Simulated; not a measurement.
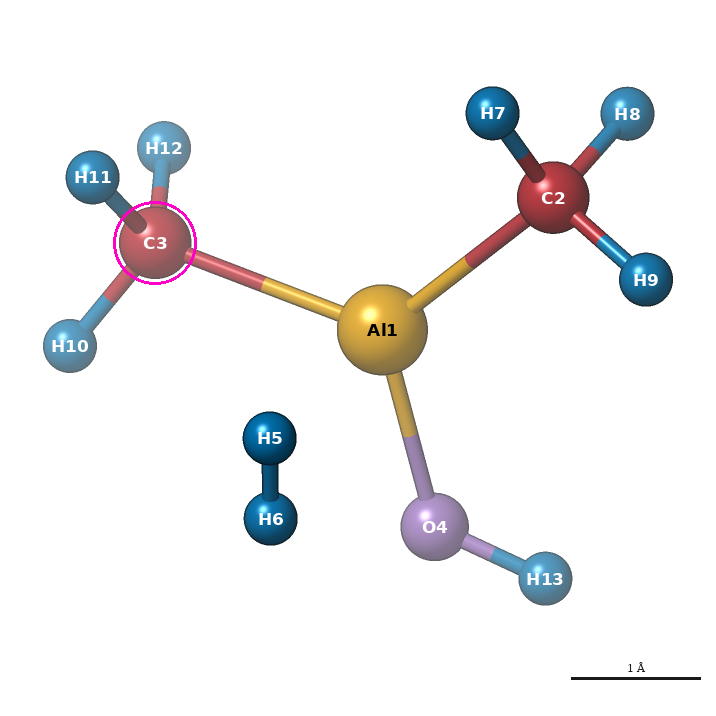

Orthographic view. Atoms fade into the background with distance from the viewer. Computed geometry: PBE0-D4/def2-TZVP optimisation.

> Name the neighbours of the circled atom.

The circled atom is C3; it is bonded to Al1, H10, H11, H12.

> Which atom is farthest from the viewer?

H12, 1.7 Å behind the mean position.

> Of C3 and H11, which is nearer the viewer?

H11; the bond to C3 points away from the viewer, so it looks shorter than its 1.09 Å.

> What is the shortest path along bonds from the circled atom to H13?

C3–Al1–O4–H13, 3 bonds; through space the two are 3.99 Å apart.

The PBE0-D4/def2-TZVP run behind this (13 atoms in its input) needed 90 s of wall time on 3 threads of Intel Xeon at 2.3 GHz. The host was shared, and the program was a development build.
